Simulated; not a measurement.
## Run report: GeH3O2F, molecular dynamics (part 1 of 6)

The run: molecular dynamics of GeH3O2F. Method and program: RKS BLYP-D4/def2-SVP.

It belongs to a series of runs on one base structure; here: dynamics from the start. Figures and captions count atoms from 1; the log counts them from 0 in places.

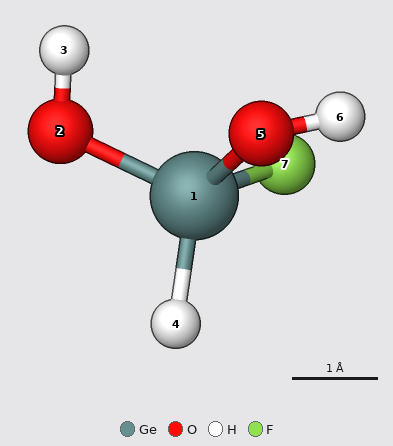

The input geometry (ball-and-stick view, seen at a tilt; atoms are numbered from 1 in the order of the input). Sticks mark near contacts. Bond lengths as drawn: F–Ge 1.77 Å, Ge–H 1.54 Å, Ge–O 1.78 to 1.79 Å and H–O 0.98 Å.

Results in brief

| quantity | value |
| --- | --- |
| outcome | finished |
| mean temperature over the second half | 160 K |
| trajectory | 300 steps, 150 fs |
| ensemble | nvt_langevin |
| temperature in the input | 200.0 K |
| time step | 0.5 fs |
| potential energy (last step) | −63368.4165 eV |
| mean-field energy (last step) | −63368.1729 eV |
| largest force (length of the vector) (last step) | 0.893 eV/Å |
| hardware | 1 thread of Arm Neoverse V2, 24 GiB of memory available, shared host |
| wall time | 10 min |
| peak memory | 0.12 GiB |

Remarks

So short a trajectory is not equilibrated. The logged temperature at the start can lie below the typed one, since it is counted over all degrees of freedom.

Input
```yaml
crystal:
  periodic: [false, false, false]
  atoms:
    - { symbol: Ge, position_ang: [-0.011065, -0.013739, 0.03073] }
    - { symbol: O, position_ang: [0.060143, -0.209056, 1.798661] }
    - { symbol: H, position_ang: [-0.809547, -0.021688, 2.205994] }
    - { symbol: H, position_ang: [1.435883, 0.038248, -0.489811] }
    - { symbol: O, position_ang: [-1.038253, 1.403406, -0.351875] }
    - { symbol: H, position_ang: [-1.655293, 1.188726, -1.08028] }
    - { symbol: F, position_ang: [-0.846268, -1.380297, -0.71312] }
basis:
  gaussian: { orbitals: def2-SVP }
hamiltonian:
  xc: blyp
  dispersion: d4
md:
  timestep: 0.5
  n_steps: 300
  ensemble: nvt_langevin
  temperature: 200.0
  initial_velocities: maxwell_boltzmann
  seed: 87547
  friction: 0.001
```

Run as:
```bash
dft run input.yaml --threads 1 --pin off --max-ram 2048MiB --backend cpu --events-out ev --progress --plain --runs-dir out
```

What the program printed
```
Engine: dft, aarch64-unknown-linux-gnu
Functional definition: BLYP
  parameter beta = 0.0042
  parameter a = 0.04918
  parameter b = 0.132
  parameter c = 0.2533
  parameter d = 0.349
  exchange = b88_x(beta = beta)
  correlation = lyp_c(a = a, b = b, c = c, d = d)
959 factors; their error is unknown
mean field evaluation 1: about -63355.6416 eV, gradient 8.8e1 eV
mean field evaluation 2: about -63289.5287 eV, gradient 2.0e2 eV
mean field evaluation 4: about -63367.5920 eV, gradient 2.1e1 eV
mean field evaluation 8: about -63368.3005 eV, gradient 8.6e-2 eV
mean field evaluation 16: about -63368.2464 eV, gradient 7.4e-5 eV
mean field -63368.24637234 eV, -2328.7401016433 hartree, gradient 7.4e-5 eV, S^2 0.000000; 0 other end points of the search recorded, 0 dependent functions left out
the calculation of the forces begins
reference -63368.24665008 eV, -2328.7401118500 hartree; 30, 30 occupied and 59, 59 virtual orbitals, 959 factors
md step     0: t =     0.00 fs  T =   171.4 K  F+E_penalty+E_count = -63368.49014039 eV  E_kin = 0.155112 eV  (26 SCF iters)
these checks for a lower state are left out or cut short: starts, cluster_reference, orbital_swaps, neighbouring_geometries, increment
959 factors; their error is unknown
mean field -63368.24430006 eV, -2328.7400254885 hartree, gradient 6.4e-5 eV, S^2 0.000000; 0 other end points of the search recorded, 0 dependent functions left out
the calculation of the forces begins
reference -63368.24457753 eV, -2328.7400356855 hartree; 30, 30 occupied and 59, 59 virtual orbitals, 959 factors
md step     1: t =     0.50 fs  T =   169.2 K  F+E_penalty+E_count = -63368.48801396 eV  E_kin = 0.153132 eV  (27 SCF iters, 3 dispersion substeps)
[... from here on the SCF iterations and repeated set-up lines of each step are left out, up to the last step ...]
md step     2: t =     1.00 fs  T =   163.4 K  F+E_penalty+E_count = -63368.48232850 eV  E_kin = 0.147836 eV  (27 SCF iters, 3 dispersion substeps)
md step     3: t =     1.50 fs  T =   153.4 K  F+E_penalty+E_count = -63368.47505142 eV  E_kin = 0.138805 eV  (27 SCF iters, 3 dispersion substeps)
md step     4: t =     2.00 fs  T =   144.4 K  F+E_penalty+E_count = -63368.46825130 eV  E_kin = 0.130647 eV  (27 SCF iters, 3 dispersion substeps)
md step     5: t =     2.50 fs  T =   141.0 K  F+E_penalty+E_count = -63368.46294196 eV  E_kin = 0.127568 eV  (27 SCF iters, 3 dispersion substeps)
md step     6: t =     3.00 fs  T =   137.9 K  F+E_penalty+E_count = -63368.45885673 eV  E_kin = 0.124750 eV  (27 SCF iters, 3 dispersion substeps)
md step     7: t =     3.50 fs  T =   132.5 K  F+E_penalty+E_count = -63368.45479691 eV  E_kin = 0.119865 eV  (27 SCF iters, 3 dispersion substeps)
md step     8: t =     4.00 fs  T =   129.8 K  F+E_penalty+E_count = -63368.44938175 eV  E_kin = 0.117410 eV  (27 SCF iters, 3 dispersion substeps)
md step     9: t =     4.50 fs  T =   120.7 K  F+E_penalty+E_count = -63368.44194112 eV  E_kin = 0.109217 eV  (27 SCF iters, 3 dispersion substeps)
md step    10: t =     5.00 fs  T =   109.9 K  F+E_penalty+E_count = -63368.43283169 eV  E_kin = 0.099395 eV  (27 SCF iters, 3 dispersion substeps)
md step    11: t =     5.50 fs  T =   100.0 K  F+E_penalty+E_count = -63368.42307322 eV  E_kin = 0.090469 eV  (27 SCF iters, 3 dispersion substeps)
md step    12: t =     6.00 fs  T =    89.3 K  F+E_penalty+E_count = -63368.41416145 eV  E_kin = 0.080803 eV  (27 SCF iters, 3 dispersion substeps)
md step    13: t =     6.50 fs  T =    82.3 K  F+E_penalty+E_count = -63368.40729272 eV  E_kin = 0.074439 eV  (28 SCF iters, 3 dispersion substeps)
md step    14: t =     7.00 fs  T =    78.5 K  F+E_penalty+E_count = -63368.40301046 eV  E_kin = 0.071002 eV  (28 SCF iters, 3 dispersion substeps)
md step    15: t =     7.50 fs  T =    77.7 K  F+E_penalty+E_count = -63368.40118979 eV  E_kin = 0.070317 eV  (28 SCF iters, 3 dispersion substeps)
md step    16: t =     8.00 fs  T =    80.1 K  F+E_penalty+E_count = -63368.40072837 eV  E_kin = 0.072466 eV  (28 SCF iters, 3 dispersion substeps)
md step    17: t =     8.50 fs  T =    79.9 K  F+E_penalty+E_count = -63368.39995069 eV  E_kin = 0.072327 eV  (27 SCF iters, 3 dispersion substeps)
md step    18: t =     9.00 fs  T =    76.1 K  F+E_penalty+E_count = -63368.39749975 eV  E_kin = 0.068860 eV  (27 SCF iters, 3 dispersion substeps)
md step    19: t =     9.50 fs  T =    71.8 K  F+E_penalty+E_count = -63368.39271028 eV  E_kin = 0.064960 eV  (28 SCF iters, 3 dispersion substeps)
md step    20: t =    10.00 fs  T =    67.6 K  F+E_penalty+E_count = -63368.38591817 eV  E_kin = 0.061134 eV  (28 SCF iters, 3 dispersion substeps)
md step    21: t =    10.50 fs  T =    59.3 K  F+E_penalty+E_count = -63368.37813812 eV  E_kin = 0.053687 eV  (28 SCF iters, 3 dispersion substeps)
md step    22: t =    11.00 fs  T =    51.7 K  F+E_penalty+E_count = -63368.37148192 eV  E_kin = 0.046768 eV  (28 SCF iters, 3 dispersion substeps)
md step    23: t =    11.50 fs  T =    43.8 K  F+E_penalty+E_count = -63368.36803786 eV  E_kin = 0.039621 eV  (28 SCF iters, 3 dispersion substeps)
md step    24: t =    12.00 fs  T =    41.2 K  F+E_penalty+E_count = -63368.36830275 eV  E_kin = 0.037272 eV  (28 SCF iters, 3 dispersion substeps)
md step    25: t =    12.50 fs  T =    44.7 K  F+E_penalty+E_count = -63368.37152029 eV  E_kin = 0.040450 eV  (28 SCF iters, 3 dispersion substeps)
md step    26: t =    13.00 fs  T =    51.8 K  F+E_penalty+E_count = -63368.37629663 eV  E_kin = 0.046882 eV  (27 SCF iters, 3 dispersion substeps)
md step    27: t =    13.50 fs  T =    57.0 K  F+E_penalty+E_count = -63368.38104979 eV  E_kin = 0.051599 eV  (28 SCF iters, 3 dispersion substeps)
md step    28: t =    14.00 fs  T =    64.0 K  F+E_penalty+E_count = -63368.38501465 eV  E_kin = 0.057940 eV  (27 SCF iters, 3 dispersion substeps)
md step    29: t =    14.50 fs  T =    68.1 K  F+E_penalty+E_count = -63368.38827121 eV  E_kin = 0.061603 eV  (28 SCF iters, 3 dispersion substeps)
md step    30: t =    15.00 fs  T =    73.8 K  F+E_penalty+E_count = -63368.39107040 eV  E_kin = 0.066791 eV  (28 SCF iters, 3 dispersion substeps)
md step    31: t =    15.50 fs  T =    78.6 K  F+E_penalty+E_count = -63368.39428743 eV  E_kin = 0.071093 eV  (28 SCF iters, 3 dispersion substeps)
md step    32: t =    16.00 fs  T =    83.6 K  F+E_penalty+E_count = -63368.39896246 eV  E_kin = 0.075614 eV  (26 SCF iters, 3 dispersion substeps)
md step    33: t =    16.50 fs  T =    91.4 K  F+E_penalty+E_count = -63368.40530882 eV  E_kin = 0.082665 eV  (28 SCF iters, 3 dispersion substeps)
md step    34: t =    17.00 fs  T =   102.5 K  F+E_penalty+E_count = -63368.41278585 eV  E_kin = 0.092738 eV  (28 SCF iters, 3 dispersion substeps)
md step    35: t =    17.50 fs  T =   111.1 K  F+E_penalty+E_count = -63368.42001841 eV  E_kin = 0.100533 eV  (28 SCF iters, 3 dispersion substeps)
md step    36: t =    18.00 fs  T =   120.7 K  F+E_penalty+E_count = -63368.42555747 eV  E_kin = 0.109176 eV  (28 SCF iters, 3 dispersion substeps)
md step    37: t =    18.50 fs  T =   120.8 K  F+E_penalty+E_count = -63368.42821921 eV  E_kin = 0.109336 eV  (28 SCF iters, 3 dispersion substeps)
md step    38: t =    19.00 fs  T =   127.1 K  F+E_penalty+E_count = -63368.42785172 eV  E_kin = 0.115043 eV  (28 SCF iters, 3 dispersion substeps)
md step    39: t =    19.50 fs  T =   125.6 K  F+E_penalty+E_count = -63368.42559910 eV  E_kin = 0.113681 eV  (26 SCF iters, 3 dispersion substeps)
md step    40: t =    20.00 fs  T =   122.0 K  F+E_penalty+E_count = -63368.42367937 eV  E_kin = 0.110389 eV  (28 SCF iters, 3 dispersion substeps)
md step    41: t =    20.50 fs  T =   125.6 K  F+E_penalty+E_count = -63368.42420993 eV  E_kin = 0.113666 eV  (26 SCF iters, 3 dispersion substeps)
md step    42: t =    21.00 fs  T =   127.5 K  F+E_penalty+E_count = -63368.42790714 eV  E_kin = 0.115377 eV  (27 SCF iters, 3 dispersion substeps)
md step    43: t =    21.50 fs  T =   133.4 K  F+E_penalty+E_count = -63368.43398837 eV  E_kin = 0.120668 eV  (27 SCF iters, 3 dispersion substeps)
md step    44: t =    22.00 fs  T =   141.9 K  F+E_penalty+E_count = -63368.44022091 eV  E_kin = 0.128428 eV  (27 SCF iters, 3 dispersion substeps)
md step    45: t =    22.50 fs  T =   145.7 K  F+E_penalty+E_count = -63368.44429182 eV  E_kin = 0.131876 eV  (27 SCF iters, 3 dispersion substeps)
md step    46: t =    23.00 fs  T =   150.6 K  F+E_penalty+E_count = -63368.44508337 eV  E_kin = 0.136281 eV  (27 SCF iters, 3 dispersion substeps)
md step    47: t =    23.50 fs  T =   148.9 K  F+E_penalty+E_count = -63368.44276559 eV  E_kin = 0.134703 eV  (27 SCF iters, 3 dispersion substeps)
md step    48: t =    24.00 fs  T =   146.3 K  F+E_penalty+E_count = -63368.43894458 eV  E_kin = 0.132383 eV  (27 SCF iters, 3 dispersion substeps)
md step    49: t =    24.50 fs  T =   142.4 K  F+E_penalty+E_count = -63368.43524385 eV  E_kin = 0.128842 eV  (27 SCF iters, 3 dispersion substeps)
md step    50: t =    25.00 fs  T =   140.7 K  F+E_penalty+E_count = -63368.43251359 eV  E_kin = 0.127267 eV  (27 SCF iters, 3 dispersion substeps)
md step    51: t =    25.50 fs  T =   144.6 K  F+E_penalty+E_count = -63368.43093829 eV  E_kin = 0.130846 eV  (26 SCF iters, 3 dispersion substeps)
md step    52: t =    26.00 fs  T =   143.8 K  F+E_penalty+E_count = -63368.43006463 eV  E_kin = 0.130126 eV  (27 SCF iters, 3 dispersion substeps)
md step    53: t =    26.50 fs  T =   145.3 K  F+E_penalty+E_count = -63368.42896479 eV  E_kin = 0.131432 eV  (27 SCF iters, 3 dispersion substeps)
md step    54: t =    27.00 fs  T =   144.3 K  F+E_penalty+E_count = -63368.42602505 eV  E_kin = 0.130557 eV  (27 SCF iters, 3 dispersion substeps)
md step    55: t =    27.50 fs  T =   140.2 K  F+E_penalty+E_count = -63368.42001614 eV  E_kin = 0.126867 eV  (27 SCF iters, 3 dispersion substeps)
md step    56: t =    28.00 fs  T =   132.8 K  F+E_penalty+E_count = -63368.41103673 eV  E_kin = 0.120152 eV  (27 SCF iters, 3 dispersion substeps)
md step    57: t =    28.50 fs  T =   118.5 K  F+E_penalty+E_count = -63368.40092260 eV  E_kin = 0.107207 eV  (27 SCF iters, 3 dispersion substeps)
md step    58: t =    29.00 fs  T =   112.1 K  F+E_penalty+E_count = -63368.39252407 eV  E_kin = 0.101465 eV  (28 SCF iters, 3 dispersion substeps)
md step    59: t =    29.50 fs  T =   109.5 K  F+E_penalty+E_count = -63368.38782882 eV  E_kin = 0.099104 eV  (27 SCF iters, 3 dispersion substeps)
md step    60: t =    30.00 fs  T =   110.6 K  F+E_penalty+E_count = -63368.38671809 eV  E_kin = 0.100063 eV  (28 SCF iters, 3 dispersion substeps)
md step    61: t =    30.50 fs  T =   113.4 K  F+E_penalty+E_count = -63368.38804269 eV  E_kin = 0.102607 eV  (28 SCF iters, 3 dispersion substeps)
md step    62: t =    31.00 fs  T =   116.1 K  F+E_penalty+E_count = -63368.38922760 eV  E_kin = 0.105006 eV  (28 SCF iters, 3 dispersion substeps)
md step    63: t =    31.50 fs  T =   114.8 K  F+E_penalty+E_count = -63368.38746226 eV  E_kin = 0.103832 eV  (27 SCF iters, 3 dispersion substeps)
md step    64: t =    32.00 fs  T =   109.5 K  F+E_penalty+E_count = -63368.38156005 eV  E_kin = 0.099050 eV  (27 SCF iters, 3 dispersion substeps)
md step    65: t =    32.50 fs  T =    98.9 K  F+E_penalty+E_count = -63368.37214356 eV  E_kin = 0.089505 eV  (27 SCF iters)
md step    66: t =    33.00 fs  T =    87.4 K  F+E_penalty+E_count = -63368.36148425 eV  E_kin = 0.079076 eV  (28 SCF iters)
md step    67: t =    33.50 fs  T =    77.0 K  F+E_penalty+E_count = -63368.35221018 eV  E_kin = 0.069658 eV  (28 SCF iters)
md step    68: t =    34.00 fs  T =    70.0 K  F+E_penalty+E_count = -63368.34610295 eV  E_kin = 0.063367 eV  (26 SCF iters)
md step    69: t =    34.50 fs  T =    69.0 K  F+E_penalty+E_count = -63368.34350208 eV  E_kin = 0.062397 eV  (28 SCF iters)
md step    70: t =    35.00 fs  T =    66.4 K  F+E_penalty+E_count = -63368.34367503 eV  E_kin = 0.060119 eV  (27 SCF iters)
md step    71: t =    35.50 fs  T =    67.5 K  F+E_penalty+E_count = -63368.34570735 eV  E_kin = 0.061032 eV  (27 SCF iters)
md step    72: t =    36.00 fs  T =    67.6 K  F+E_penalty+E_count = -63368.34826608 eV  E_kin = 0.061122 eV  (27 SCF iters)
md step    73: t =    36.50 fs  T =    68.6 K  F+E_penalty+E_count = -63368.35012561 eV  E_kin = 0.062071 eV  (28 SCF iters)
md step    74: t =    37.00 fs  T =    69.1 K  F+E_penalty+E_count = -63368.35096012 eV  E_kin = 0.062523 eV  (28 SCF iters)
md step    75: t =    37.50 fs  T =    71.4 K  F+E_penalty+E_count = -63368.35172116 eV  E_kin = 0.064643 eV  (28 SCF iters)
md step    76: t =    38.00 fs  T =    73.2 K  F+E_penalty+E_count = -63368.35376408 eV  E_kin = 0.066243 eV  (28 SCF iters)
md step    77: t =    38.50 fs  T =    81.3 K  F+E_penalty+E_count = -63368.35818915 eV  E_kin = 0.073600 eV  (27 SCF iters)
md step    78: t =    39.00 fs  T =    86.0 K  F+E_penalty+E_count = -63368.36507669 eV  E_kin = 0.077823 eV  (27 SCF iters)
md step    79: t =    39.50 fs  T =    98.0 K  F+E_penalty+E_count = -63368.37315396 eV  E_kin = 0.088693 eV  (26 SCF iters)
md step    80: t =    40.00 fs  T =   109.7 K  F+E_penalty+E_count = -63368.38082485 eV  E_kin = 0.099291 eV  (27 SCF iters)
md step    81: t =    40.50 fs  T =   115.0 K  F+E_penalty+E_count = -63368.38607392 eV  E_kin = 0.104082 eV  (27 SCF iters)
md step    82: t =    41.00 fs  T =   121.4 K  F+E_penalty+E_count = -63368.38778252 eV  E_kin = 0.109825 eV  (28 SCF iters)
md step    83: t =    41.50 fs  T =   118.8 K  F+E_penalty+E_count = -63368.38662746 eV  E_kin = 0.107459 eV  (27 SCF iters)
md step    84: t =    42.00 fs  T =   117.4 K  F+E_penalty+E_count = -63368.38455796 eV  E_kin = 0.106213 eV  (26 SCF iters)
md step    85: t =    42.50 fs  T =   112.9 K  F+E_penalty+E_count = -63368.38349171 eV  E_kin = 0.102113 eV  (27 SCF iters)
md step    86: t =    43.00 fs  T =   113.5 K  F+E_penalty+E_count = -63368.38520311 eV  E_kin = 0.102690 eV  (27 SCF iters)
md step    87: t =    43.50 fs  T =   118.3 K  F+E_penalty+E_count = -63368.39025875 eV  E_kin = 0.107048 eV  (27 SCF iters)
md step    88: t =    44.00 fs  T =   130.0 K  F+E_penalty+E_count = -63368.39797494 eV  E_kin = 0.117622 eV  (27 SCF iters)
md step    89: t =    44.50 fs  T =   143.9 K  F+E_penalty+E_count = -63368.40744287 eV  E_kin = 0.130160 eV  (26 SCF iters)
md step    90: t =    45.00 fs  T =   156.9 K  F+E_penalty+E_count = -63368.41687642 eV  E_kin = 0.141992 eV  (26 SCF iters)
md step    91: t =    45.50 fs  T =   165.2 K  F+E_penalty+E_count = -63368.42450985 eV  E_kin = 0.149496 eV  (26 SCF iters)
md step    92: t =    46.00 fs  T =   172.4 K  F+E_penalty+E_count = -63368.42955045 eV  E_kin = 0.155997 eV  (26 SCF iters)
md step    93: t =    46.50 fs  T =   175.0 K  F+E_penalty+E_count = -63368.43211187 eV  E_kin = 0.158299 eV  (27 SCF iters)
md step    94: t =    47.00 fs  T =   177.0 K  F+E_penalty+E_count = -63368.43317556 eV  E_kin = 0.160168 eV  (27 SCF iters)
md step    95: t =    47.50 fs  T =   176.5 K  F+E_penalty+E_count = -63368.43411087 eV  E_kin = 0.159665 eV  (26 SCF iters)
md step    96: t =    48.00 fs  T =   177.1 K  F+E_penalty+E_count = -63368.43547500 eV  E_kin = 0.160215 eV  (27 SCF iters)
md step    97: t =    48.50 fs  T =   178.8 K  F+E_penalty+E_count = -63368.43683841 eV  E_kin = 0.161757 eV  (28 SCF iters, 3 dispersion substeps)
md step    98: t =    49.00 fs  T =   179.5 K  F+E_penalty+E_count = -63368.43684963 eV  E_kin = 0.162450 eV  (28 SCF iters, 3 dispersion substeps)
md step    99: t =    49.50 fs  T =   179.9 K  F+E_penalty+E_count = -63368.43445009 eV  E_kin = 0.162785 eV  (28 SCF iters, 3 dispersion substeps)
md step   100: t =    50.00 fs  T =   175.9 K  F+E_penalty+E_count = -63368.42908475 eV  E_kin = 0.159178 eV  (28 SCF iters, 3 dispersion substeps)
md step   101: t =    50.50 fs  T =   172.1 K  F+E_penalty+E_count = -63368.42145187 eV  E_kin = 0.155740 eV  (28 SCF iters, 3 dispersion substeps)
md step   102: t =    51.00 fs  T =   161.9 K  F+E_penalty+E_count = -63368.41319619 eV  E_kin = 0.146478 eV  (27 SCF iters, 3 dispersion substeps)
md step   103: t =    51.50 fs  T =   153.4 K  F+E_penalty+E_count = -63368.40585721 eV  E_kin = 0.138780 eV  (28 SCF iters, 3 dispersion substeps)
md step   104: t =    52.00 fs  T =   149.1 K  F+E_penalty+E_count = -63368.40111219 eV  E_kin = 0.134947 eV  (26 SCF iters, 3 dispersion substeps)
md step   105: t =    52.50 fs  T =   147.1 K  F+E_penalty+E_count = -63368.39949212 eV  E_kin = 0.133066 eV  (27 SCF iters, 3 dispersion substeps)
md step   106: t =    53.00 fs  T =   144.6 K  F+E_penalty+E_count = -63368.40037288 eV  E_kin = 0.130837 eV  (27 SCF iters, 3 dispersion substeps)
md step   107: t =    53.50 fs  T =   145.1 K  F+E_penalty+E_count = -63368.40254344 eV  E_kin = 0.131270 eV  (27 SCF iters, 3 dispersion substeps)
md step   108: t =    54.00 fs  T =   147.6 K  F+E_penalty+E_count = -63368.40434519 eV  E_kin = 0.133548 eV  (26 SCF iters, 3 dispersion substeps)
md step   109: t =    54.50 fs  T =   149.2 K  F+E_penalty+E_count = -63368.40438891 eV  E_kin = 0.135002 eV  (27 SCF iters, 3 dispersion substeps)
md step   110: t =    55.00 fs  T =   147.7 K  F+E_penalty+E_count = -63368.40171791 eV  E_kin = 0.133654 eV  (27 SCF iters, 3 dispersion substeps)
md step   111: t =    55.50 fs  T =   141.6 K  F+E_penalty+E_count = -63368.39636927 eV  E_kin = 0.128100 eV  (27 SCF iters, 3 dispersion substeps)
md step   112: t =    56.00 fs  T =   135.3 K  F+E_penalty+E_count = -63368.38938515 eV  E_kin = 0.122384 eV  (28 SCF iters, 3 dispersion substeps)
md step   113: t =    56.50 fs  T =   125.4 K  F+E_penalty+E_count = -63368.38191053 eV  E_kin = 0.113419 eV  (28 SCF iters, 3 dispersion substeps)
md step   114: t =    57.00 fs  T =   116.6 K  F+E_penalty+E_count = -63368.37488012 eV  E_kin = 0.105503 eV  (28 SCF iters, 3 dispersion substeps)
md step   115: t =    57.50 fs  T =   108.9 K  F+E_penalty+E_count = -63368.36876903 eV  E_kin = 0.098523 eV  (28 SCF iters, 3 dispersion substeps)
md step   116: t =    58.00 fs  T =   105.1 K  F+E_penalty+E_count = -63368.36330011 eV  E_kin = 0.095069 eV  (28 SCF iters, 3 dispersion substeps)
md step   117: t =    58.50 fs  T =   101.8 K  F+E_penalty+E_count = -63368.35724704 eV  E_kin = 0.092149 eV  (28 SCF iters, 3 dispersion substeps)
md step   118: t =    59.00 fs  T =    92.8 K  F+E_penalty+E_count = -63368.35021945 eV  E_kin = 0.084000 eV  (28 SCF iters, 3 dispersion substeps)
md step   119: t =    59.50 fs  T =    84.5 K  F+E_penalty+E_count = -63368.34296763 eV  E_kin = 0.076443 eV  (27 SCF iters, 3 dispersion substeps)
md step   120: t =    60.00 fs  T =    79.2 K  F+E_penalty+E_count = -63368.33678459 eV  E_kin = 0.071666 eV  (27 SCF iters, 3 dispersion substeps)
md step   121: t =    60.50 fs  T =    76.0 K  F+E_penalty+E_count = -63368.33307679 eV  E_kin = 0.068774 eV  (27 SCF iters, 3 dispersion substeps)
md step   122: t =    61.00 fs  T =    79.2 K  F+E_penalty+E_count = -63368.33293377 eV  E_kin = 0.071684 eV  (28 SCF iters, 3 dispersion substeps)
md step   123: t =    61.50 fs  T =    81.6 K  F+E_penalty+E_count = -63368.33680663 eV  E_kin = 0.073817 eV  (27 SCF iters, 3 dispersion substeps)
md step   124: t =    62.00 fs  T =    90.2 K  F+E_penalty+E_count = -63368.34387713 eV  E_kin = 0.081582 eV  (28 SCF iters, 3 dispersion substeps)
md step   125: t =    62.50 fs  T =    99.0 K  F+E_penalty+E_count = -63368.35273440 eV  E_kin = 0.089571 eV  (28 SCF iters, 3 dispersion substeps)
md step   126: t =    63.00 fs  T =   105.5 K  F+E_penalty+E_count = -63368.36139790 eV  E_kin = 0.095444 eV  (28 SCF iters, 3 dispersion substeps)
md step   127: t =    63.50 fs  T =   114.8 K  F+E_penalty+E_count = -63368.36785998 eV  E_kin = 0.103864 eV  (28 SCF iters, 3 dispersion substeps)
md step   128: t =    64.00 fs  T =   115.8 K  F+E_penalty+E_count = -63368.37089049 eV  E_kin = 0.104784 eV  (28 SCF iters, 3 dispersion substeps)
md step   129: t =    64.50 fs  T =   118.1 K  F+E_penalty+E_count = -63368.37067460 eV  E_kin = 0.106877 eV  (28 SCF iters)
```
